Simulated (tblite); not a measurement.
# Geometry relaxation, with input and output: C4H10ClSi (part 2 of 2)

Continued. System: C4H10ClSi, multiplicity 2. Method: GFN2-xTB geometry optimisation, gas phase (tblite 0.8.0). It belongs to a series of runs on one base structure; here: H removed from Si.

Geometry of the input (Å):
```
C  1.7485  0.0310  -1.0439
C  0.4524  -0.4526  -0.3582
Si 0.8688  -1.4885  1.2150
C  -0.4811  0.7587  -0.1116
C  -1.9143  0.3537  0.2623
Cl -2.9430  1.8062  0.3830
H  1.5012  0.5475  -1.9862
H  2.3021  0.7412  -0.4070
H  2.4128  -0.8038  -1.2848
H  -0.0477  -1.1451  -1.0386
H  -0.4079  -2.0737  1.7199
H  1.4059  -0.5826  2.2521
H  -0.5184  1.3597  -1.0078
H  -0.0626  1.3954  0.6811
H  -2.3522  -0.2777  -0.5146
H  -1.9720  -0.1604  1.2279
```

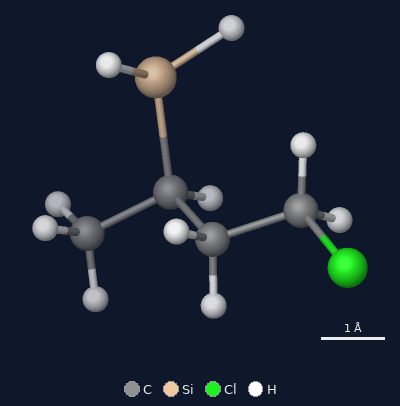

The geometry at step 54 of the log (ball-and-stick view, seen at a tilt).

**Trajectory as extended XYZ, continued**
```
16
Properties=species:S:1:pos:R:3:forces:R:3 step=37 energy=-540.92516
C     1.7352    0.0229   -1.0240   -0.0020  -0.0030  -0.0020
C     0.4294   -0.4433   -0.3790    0.0030   0.0070   0.0040
Si    0.7856   -1.3998    1.2322   -0.0020  -0.0010  -0.0040
C    -0.4827    0.7689   -0.1415    0.0080   0.0010  -0.0110
C    -1.8868    0.3560    0.2558    0.0130  -0.0090   0.0010
Cl   -2.9371    1.7888    0.4352   -0.0020  -0.0010   0.0080
H     1.5431    0.5540   -1.9559   -0.0090   0.0040   0.0020
H     2.2752    0.6948   -0.3594   -0.0130   0.0000   0.0020
H     2.3786   -0.8266   -1.2426    0.0050   0.0020  -0.0090
H    -0.0786   -1.1066   -1.0893    0.0080   0.0130   0.0090
H    -0.3398   -2.1790    1.7310   -0.0080  -0.0040   0.0040
H     1.4150   -0.5573    2.2407   -0.0100   0.0030   0.0070
H    -0.5416    1.3624   -1.0590    0.0130  -0.0020  -0.0080
H    -0.0599    1.4095    0.6363    0.0130  -0.0050  -0.0140
H    -2.3443   -0.2748   -0.5070   -0.0070  -0.0020   0.0030
H    -1.8988   -0.1608    1.2149   -0.0110  -0.0020   0.0090
16
Properties=species:S:1:pos:R:3:forces:R:3 step=39 energy=-540.92530
C     1.7356    0.0226   -1.0236    0.0090   0.0090  -0.0070
C     0.4296   -0.4436   -0.3797    0.0130   0.0070   0.0010
Si    0.7855   -1.3985    1.2320   -0.0050  -0.0070   0.0070
C    -0.4825    0.7683   -0.1443   -0.0150  -0.0020   0.0080
C    -1.8857    0.3553    0.2564   -0.0110   0.0070   0.0080
Cl   -2.9356    1.7901    0.4403    0.0150  -0.0240   0.0030
H     1.5455    0.5562   -1.9547   -0.0150  -0.0010   0.0050
H     2.2749    0.6933   -0.3571   -0.0070  -0.0020   0.0010
H     2.3790   -0.8265   -1.2437    0.0040   0.0020  -0.0050
H    -0.0778   -1.1070   -1.0896    0.0030   0.0010  -0.0010
H    -0.3392   -2.1807    1.7285   -0.0060  -0.0040   0.0020
H     1.4097   -0.5551    2.2432   -0.0110   0.0030   0.0030
H    -0.5433    1.3596   -1.0625    0.0150   0.0060  -0.0170
H    -0.0603    1.4103    0.6326    0.0200  -0.0010  -0.0160
H    -2.3473   -0.2745   -0.5053    0.0030   0.0050   0.0130
H    -1.8957   -0.1609    1.2162   -0.0110   0.0000  -0.0050
16
Properties=species:S:1:pos:R:3:forces:R:3 step=42 energy=-540.92568
C     1.7379    0.0227   -1.0234    0.0010   0.0120   0.0020
C     0.4314   -0.4440   -0.3815   -0.0010  -0.0140  -0.0030
Si    0.7847   -1.3966    1.2328   -0.0150   0.0000   0.0150
C    -0.4833    0.7667   -0.1517   -0.0040  -0.0020   0.0090
C    -1.8842    0.3546    0.2590   -0.0090   0.0160   0.0090
Cl   -2.9291    1.7908    0.4554    0.0060  -0.0090  -0.0040
H     1.5496    0.5627   -1.9509   -0.0190  -0.0020  -0.0020
H     2.2732    0.6897   -0.3506    0.0240   0.0040  -0.0040
H     2.3813   -0.8254   -1.2485   -0.0020   0.0120   0.0070
H    -0.0747   -1.1084   -1.0903   -0.0010  -0.0210  -0.0160
H    -0.3390   -2.1858    1.7217    0.0010  -0.0040  -0.0020
H     1.3920   -0.5485    2.2512   -0.0110  -0.0010  -0.0070
H    -0.5456    1.3519   -1.0744   -0.0020  -0.0020   0.0030
H    -0.0577    1.4131    0.6192    0.0140   0.0140  -0.0070
H    -2.3554   -0.2732   -0.4985    0.0160   0.0050   0.0090
H    -1.8886   -0.1613    1.2190    0.0020  -0.0070  -0.0090
16
Properties=species:S:1:pos:R:3:forces:R:3 step=44 energy=-540.92590
C     1.7392    0.0235   -1.0228   -0.0120  -0.0010   0.0100
C     0.4320   -0.4451   -0.3828   -0.0140  -0.0090  -0.0010
Si    0.7830   -1.3952    1.2340   -0.0110   0.0040  -0.0060
C    -0.4841    0.7658   -0.1554    0.0200   0.0010  -0.0070
C    -1.8839    0.3554    0.2611    0.0210  -0.0050   0.0010
Cl   -2.9251    1.7905    0.4638   -0.0160   0.0230  -0.0020
H     1.5507    0.5661   -1.9487   -0.0140   0.0010  -0.0010
H     2.2742    0.6876   -0.3470    0.0230   0.0060  -0.0100
H     2.3823   -0.8242   -1.2503   -0.0010   0.0120   0.0070
H    -0.0731   -1.1106   -1.0921    0.0100  -0.0120  -0.0050
H    -0.3386   -2.1895    1.7179   -0.0080  -0.0100   0.0010
H     1.3814   -0.5446    2.2549   -0.0070   0.0040  -0.0030
H    -0.5474    1.3475   -1.0808   -0.0120  -0.0100   0.0160
H    -0.0553    1.4160    0.6108    0.0050   0.0080  -0.0040
H    -2.3587   -0.2720   -0.4939    0.0120  -0.0010  -0.0050
H    -1.8841   -0.1622    1.2198    0.0060  -0.0110   0.0080
16
Properties=species:S:1:pos:R:3:forces:R:3 step=47 energy=-540.92628
C     1.7402    0.0254   -1.0209    0.0000  -0.0080   0.0000
C     0.4323   -0.4479   -0.3853    0.0040   0.0130   0.0050
Si    0.7777   -1.3921    1.2359    0.0000  -0.0060  -0.0100
C    -0.4835    0.7638   -0.1623    0.0000   0.0020   0.0010
C    -1.8807    0.3562    0.2657    0.0080  -0.0090   0.0010
Cl   -2.9191    1.7926    0.4792   -0.0030   0.0100  -0.0030
H     1.5503    0.5725   -1.9443   -0.0020  -0.0020   0.0110
H     2.2788    0.6846   -0.3422   -0.0100   0.0070  -0.0150
H     2.3840   -0.8201   -1.2528    0.0020  -0.0070  -0.0040
H    -0.0683   -1.1166   -1.0959    0.0150   0.0110   0.0110
H    -0.3392   -2.1980    1.7104   -0.0120  -0.0130   0.0020
H     1.3599   -0.5366    2.2617   -0.0060   0.0080  -0.0010
H    -0.5524    1.3378   -1.0916   -0.0170  -0.0040   0.0000
H    -0.0498    1.4219    0.5945    0.0010  -0.0080   0.0030
H    -2.3628   -0.2696   -0.4860    0.0110   0.0010  -0.0130
H    -1.8751   -0.1651    1.2226    0.0110   0.0050   0.0120
16
Properties=species:S:1:pos:R:3:forces:R:3 step=49 energy=-540.92642
C     1.7403    0.0256   -1.0207    0.0090   0.0010  -0.0050
C     0.4328   -0.4482   -0.3853    0.0110   0.0040   0.0070
Si    0.7763   -1.3923    1.2359   -0.0030  -0.0080   0.0110
C    -0.4829    0.7632   -0.1636   -0.0110   0.0000   0.0080
C    -1.8791    0.3558    0.2670   -0.0120   0.0070   0.0040
Cl   -2.9179    1.7940    0.4820    0.0160  -0.0150  -0.0050
H     1.5487    0.5740   -1.9428    0.0000  -0.0020   0.0010
H     2.2794    0.6850   -0.3429   -0.0100   0.0070  -0.0050
H     2.3849   -0.8188   -1.2542   -0.0010  -0.0110  -0.0040
H    -0.0658   -1.1178   -1.0959    0.0030   0.0080   0.0030
H    -0.3410   -2.2001    1.7089    0.0000  -0.0050  -0.0040
H     1.3539   -0.5347    2.2634   -0.0100   0.0010  -0.0080
H    -0.5543    1.3351   -1.0936   -0.0130   0.0030  -0.0070
H    -0.0478    1.4226    0.5912    0.0000  -0.0030   0.0060
H    -2.3624   -0.2689   -0.4851    0.0110   0.0030  -0.0020
H    -1.8727   -0.1655    1.2242    0.0090   0.0110   0.0000
16
Properties=species:S:1:pos:R:3:forces:R:3 step=51 energy=-540.92653
C     1.7410    0.0256   -1.0205    0.0050   0.0050  -0.0030
C     0.4338   -0.4481   -0.3850    0.0040  -0.0050   0.0040
Si    0.7748   -1.3929    1.2365   -0.0050  -0.0030   0.0130
C    -0.4830    0.7629   -0.1647    0.0000   0.0010   0.0010
C    -1.8783    0.3558    0.2685   -0.0030   0.0060   0.0010
Cl   -2.9157    1.7944    0.4850    0.0110  -0.0140  -0.0040
H     1.5479    0.5753   -1.9411    0.0010  -0.0040  -0.0130
H     2.2795    0.6857   -0.3434    0.0020   0.0050   0.0050
H     2.3855   -0.8186   -1.2555   -0.0030  -0.0030   0.0000
H    -0.0632   -1.1183   -1.0957   -0.0060   0.0030  -0.0020
H    -0.3424   -2.2032    1.7069    0.0060  -0.0010  -0.0080
H     1.3471   -0.5322    2.2645   -0.0090  -0.0020  -0.0060
H    -0.5576    1.3325   -1.0962   -0.0030   0.0030   0.0010
H    -0.0461    1.4233    0.5880   -0.0040   0.0030   0.0050
H    -2.3616   -0.2682   -0.4842    0.0040  -0.0010   0.0080
H    -1.8692   -0.1652    1.2258    0.0000   0.0070  -0.0030
16
Properties=species:S:1:pos:R:3:forces:R:3 step=54 energy=-540.92660
C     1.7420    0.0259   -1.0201   -0.0030   0.0000   0.0000
C     0.4343   -0.4483   -0.3852   -0.0020   0.0040  -0.0030
Si    0.7730   -1.3924    1.2375    0.0020   0.0010  -0.0080
C    -0.4832    0.7627   -0.1668    0.0050   0.0010   0.0000
C    -1.8774    0.3562    0.2698    0.0080  -0.0060   0.0000
Cl   -2.9129    1.7940    0.4892   -0.0040   0.0060  -0.0030
H     1.5491    0.5765   -1.9405    0.0030  -0.0060  -0.0050
H     2.2803    0.6853   -0.3417    0.0010   0.0000  -0.0030
H     2.3854   -0.8189   -1.2559    0.0000   0.0030   0.0030
H    -0.0620   -1.1186   -1.0964   -0.0030   0.0020   0.0020
H    -0.3417   -2.2071    1.7038   -0.0030  -0.0070  -0.0030
H     1.3397   -0.5293    2.2655   -0.0050   0.0040   0.0060
H    -0.5609    1.3300   -1.0995    0.0060   0.0010   0.0040
H    -0.0457    1.4253    0.5838   -0.0030   0.0030   0.0010
H    -2.3623   -0.2676   -0.4817   -0.0010  -0.0070   0.0040
H    -1.8654   -0.1647    1.2268   -0.0020   0.0000   0.0060
16
Properties=species:S:1:pos:R:3:forces:R:3 step=56 energy=-540.92665
C     1.7425    0.0264   -1.0201   -0.0020  -0.0040  -0.0020
C     0.4348   -0.4482   -0.3855   -0.0010   0.0080  -0.0040
Si    0.7719   -1.3923    1.2377    0.0050   0.0030  -0.0120
C    -0.4825    0.7628   -0.1678   -0.0060   0.0010   0.0070
C    -1.8758    0.3560    0.2707   -0.0060  -0.0030   0.0050
Cl   -2.9111    1.7938    0.4910   -0.0060   0.0080  -0.0040
H     1.5498    0.5762   -1.9414    0.0040  -0.0050   0.0070
H     2.2809    0.6855   -0.3411   -0.0040  -0.0040  -0.0130
H     2.3853   -0.8188   -1.2561    0.0060   0.0010   0.0040
H    -0.0618   -1.1185   -1.0965    0.0000   0.0020   0.0000
H    -0.3417   -2.2103    1.7011   -0.0030  -0.0060  -0.0040
H     1.3338   -0.5272    2.2666   -0.0040   0.0040   0.0080
H    -0.5622    1.3287   -1.1010    0.0100   0.0040  -0.0010
H    -0.0458    1.4269    0.5819    0.0040   0.0020   0.0000
H    -2.3622   -0.2683   -0.4793    0.0010  -0.0090   0.0010
H    -1.8634   -0.1639    1.2283    0.0030  -0.0020   0.0070
16
Properties=species:S:1:pos:R:3:forces:R:3 step=59 energy=-540.92681
C     1.7428    0.0271   -1.0218    0.0010  -0.0100  -0.0030
C     0.4363   -0.4468   -0.3854   -0.0050  -0.0050   0.0040
Si    0.7704   -1.3934    1.2369   -0.0030   0.0080   0.0100
C    -0.4807    0.7636   -0.1666   -0.0130   0.0020   0.0030
C    -1.8729    0.3549    0.2734   -0.0210   0.0120   0.0080
Cl   -2.9090    1.7939    0.4889   -0.0060  -0.0060  -0.0060
H     1.5495    0.5725   -1.9453    0.0000   0.0070   0.0050
H     2.2808    0.6885   -0.3450   -0.0030   0.0000  -0.0120
H     2.3862   -0.8178   -1.2558    0.0130  -0.0090   0.0060
H    -0.0622   -1.1167   -1.0955    0.0010   0.0000  -0.0080
H    -0.3436   -2.2165    1.6949    0.0170   0.0080  -0.0130
H     1.3211   -0.5240    2.2695   -0.0080  -0.0090   0.0010
H    -0.5616    1.3284   -1.1004    0.0050   0.0060   0.0010
H    -0.0455    1.4296    0.5822    0.0110  -0.0060  -0.0010
H    -2.3587   -0.2730   -0.4744    0.0020   0.0000   0.0050
H    -1.8605   -0.1612    1.2331    0.0070   0.0010   0.0000
16
Properties=species:S:1:pos:R:3:forces:R:3 step=61 energy=-540.92698
C     1.7434    0.0267   -1.0234    0.0030  -0.0070   0.0000
C     0.4368   -0.4456   -0.3858   -0.0060  -0.0110   0.0030
Si    0.7683   -1.3929    1.2363   -0.0020   0.0060   0.0160
C    -0.4804    0.7647   -0.1661    0.0050   0.0020  -0.0110
C    -1.8714    0.3548    0.2771    0.0030   0.0110  -0.0010
Cl   -2.9072    1.7939    0.4881   -0.0170  -0.0100  -0.0030
H     1.5506    0.5697   -1.9481   -0.0050   0.0080  -0.0060
H     2.2808    0.6906   -0.3493    0.0020   0.0070   0.0030
H     2.3883   -0.8179   -1.2544    0.0050  -0.0130   0.0050
H    -0.0625   -1.1150   -1.0956    0.0010  -0.0010  -0.0080
H    -0.3433   -2.2239    1.6863    0.0200   0.0090  -0.0140
H     1.3054   -0.5203    2.2734   -0.0060  -0.0100   0.0020
H    -0.5611    1.3280   -1.1010   -0.0090   0.0040   0.0070
H    -0.0441    1.4328    0.5806    0.0080  -0.0160   0.0000
H    -2.3558   -0.2779   -0.4678   -0.0020   0.0110   0.0090
H    -1.8554   -0.1587    1.2385    0.0000   0.0090  -0.0030
16
Properties=species:S:1:pos:R:3:forces:R:3 step=64 energy=-540.92727
C     1.7461    0.0253   -1.0245    0.0020   0.0090   0.0030
C     0.4373   -0.4448   -0.3884    0.0080   0.0040  -0.0130
Si    0.7629   -1.3881    1.2368    0.0180  -0.0010  -0.0110
C    -0.4800    0.7659   -0.1716    0.0110  -0.0030  -0.0040
C    -1.8668    0.3562    0.2854    0.0180  -0.0020  -0.0060
Cl   -2.9033    1.7934    0.4974   -0.0230  -0.0020   0.0000
H     1.5559    0.5691   -1.9498   -0.0040  -0.0160   0.0000
H     2.2825    0.6910   -0.3511    0.0000   0.0010   0.0100
H     2.3924   -0.8202   -1.2514   -0.0150   0.0040   0.0000
H    -0.0610   -1.1141   -1.0990    0.0020  -0.0080  -0.0010
H    -0.3374   -2.2423    1.6648   -0.0070  -0.0110   0.0000
H     1.2665   -0.5094    2.2836    0.0030   0.0050   0.0190
H    -0.5670    1.3232   -1.1092   -0.0150   0.0060  -0.0010
H    -0.0398    1.4396    0.5678    0.0110  -0.0150   0.0020
H    -2.3560   -0.2826   -0.4509   -0.0050   0.0110  -0.0010
H    -1.8399   -0.1534    1.2487   -0.0050   0.0180   0.0030
16
Properties=species:S:1:pos:R:3:forces:R:3 step=66 energy=-540.92757
C     1.7490    0.0247   -1.0267   -0.0030   0.0140   0.0020
C     0.4392   -0.4437   -0.3912    0.0090   0.0100  -0.0090
Si    0.7590   -1.3847    1.2369    0.0180  -0.0010  -0.0150
C    -0.4773    0.7675   -0.1757   -0.0080  -0.0050   0.0100
C    -1.8597    0.3579    0.2938   -0.0110  -0.0010   0.0010
Cl   -2.9030    1.7915    0.5018   -0.0080  -0.0010  -0.0010
H     1.5586    0.5647   -1.9544    0.0050  -0.0230   0.0020
H     2.2835    0.6945   -0.3553   -0.0050  -0.0090   0.0060
H     2.3959   -0.8221   -1.2480   -0.0170   0.0170  -0.0050
H    -0.0596   -1.1131   -1.1015    0.0090  -0.0120   0.0020
H    -0.3323   -2.2614    1.6412   -0.0090  -0.0150   0.0030
H     1.2244   -0.4995    2.2960    0.0050   0.0040   0.0160
H    -0.5731    1.3206   -1.1146   -0.0040   0.0070  -0.0100
H    -0.0336    1.4440    0.5584    0.0180  -0.0030   0.0020
H    -2.3535   -0.2880   -0.4328    0.0010   0.0020  -0.0130
H    -1.8252   -0.1440    1.2608    0.0000   0.0170   0.0080
16
Properties=species:S:1:pos:R:3:forces:R:3 step=69 energy=-540.92784
C     1.7482    0.0250   -1.0293   -0.0080   0.0000   0.0000
C     0.4400   -0.4424   -0.3913   -0.0080  -0.0020   0.0090
Si    0.7618   -1.3861    1.2354   -0.0070  -0.0020   0.0010
C    -0.4752    0.7693   -0.1712   -0.0060   0.0030   0.0010
C    -1.8586    0.3591    0.2952   -0.0090   0.0030   0.0010
Cl   -2.9109    1.7886    0.4898    0.0050   0.0010  -0.0020
H     1.5557    0.5555   -1.9613    0.0070   0.0040  -0.0090
H     2.2813    0.7002   -0.3626   -0.0030  -0.0040   0.0040
H     2.3958   -0.8220   -1.2454   -0.0010   0.0050  -0.0030
H    -0.0609   -1.1116   -1.1006    0.0110  -0.0050   0.0040
H    -0.3315   -2.2646    1.6353    0.0100  -0.0030  -0.0030
H     1.2187   -0.5020    2.3004    0.0030  -0.0040   0.0010
H    -0.5704    1.3275   -1.1077    0.0040  -0.0030   0.0020
H    -0.0286    1.4402    0.5665    0.0030   0.0040  -0.0040
H    -2.3467   -0.2923   -0.4303    0.0030  -0.0030  -0.0060
H    -1.8264   -0.1355    1.2659   -0.0030   0.0060   0.0050
16
Properties=species:S:1:pos:R:3:forces:R:3 step=71 energy=-540.92788
C     1.7473    0.0252   -1.0293   -0.0010  -0.0010  -0.0020
C     0.4393   -0.4423   -0.3909   -0.0020   0.0000   0.0020
Si    0.7620   -1.3861    1.2353   -0.0020   0.0000   0.0060
C    -0.4757    0.7694   -0.1704    0.0020   0.0000  -0.0030
C    -1.8598    0.3593    0.2947    0.0050   0.0000  -0.0010
Cl   -2.9115    1.7886    0.4883   -0.0010   0.0060  -0.0020
H     1.5559    0.5550   -1.9621    0.0000   0.0070  -0.0030
H     2.2808    0.6999   -0.3625   -0.0030   0.0010   0.0020
H     2.3951   -0.8215   -1.2455    0.0000  -0.0020  -0.0010
H    -0.0604   -1.1120   -1.1004    0.0020  -0.0040   0.0040
H    -0.3310   -2.2640    1.6363    0.0060  -0.0050  -0.0020
H     1.2221   -0.5032    2.3003    0.0010  -0.0060  -0.0020
H    -0.5696    1.3283   -1.1067    0.0000  -0.0030   0.0020
H    -0.0282    1.4396    0.5675   -0.0040   0.0030  -0.0030
H    -2.3462   -0.2924   -0.4319    0.0020   0.0000   0.0020
H    -1.8278   -0.1348    1.2658   -0.0050   0.0030   0.0010
```

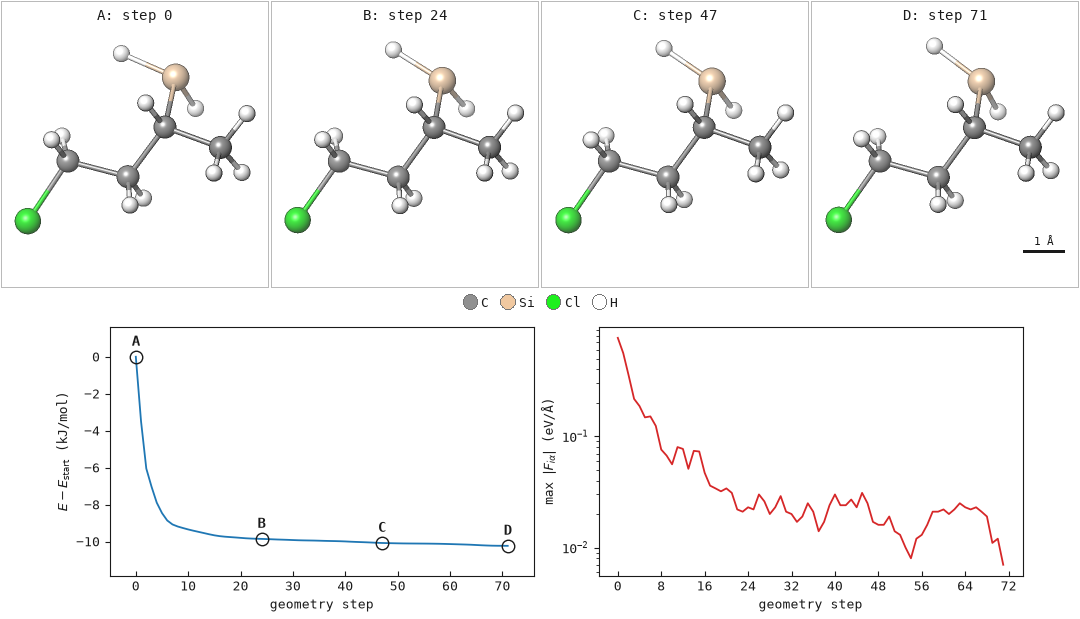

Frames of the relaxation (ball-and-stick view, seen at an oblique angle) above the curves, on which the letters mark them (steps are counted from 0).

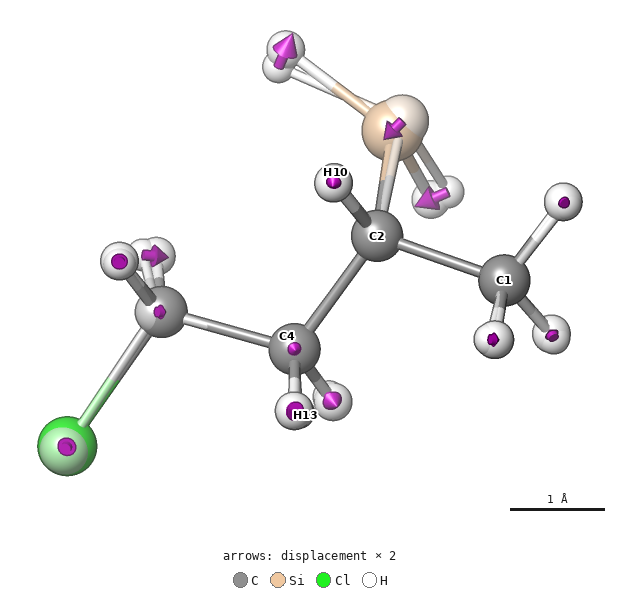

Start (faint) and end (solid) with the displacements as pink arrows, magnified 2 times (ball-and-stick view, seen at an oblique angle). The two geometries are laid on each other by the best rigid fit. After 71 geometry steps the energy has fallen by 10.2 kJ/mol. Largest force component: 0.77 eV/Å at the start, 0.007 eV/Å at the end. The largest move after the best rigid fit is that of H11, 0.22 Å. By element the largest moves are H 0.22 Å, Si 0.15 Å, Cl 0.11 Å, C 0.06 Å. Among the contacts that change: Si3–H11 1.492 → 1.458 Å, C2–Si3 1.929 → 1.908 Å, Si3–H12 1.478 → 1.458 Å, C4–C5 1.536 → 1.517 Å. Among the angles that change: C2–Si3–H11 107.6° → 113.9°, H11–Si3–H12 108.3° → 113.6°, Si3–C2–H10 105.5° → 109.1°. (Atoms are counted from 1 in the order of the input.)

**Summary**

| quantity | value |
| --- | --- |
| outcome | converged |
| total energy | −540.9279 eV |
| peak memory | 0.18 GiB |

Timing: the GFN2-xTB geometry optimisation behind this (16 atoms in its input) took 0.38 s of wall time on one thread of Arm Neoverse V2. The host was shared with other jobs.
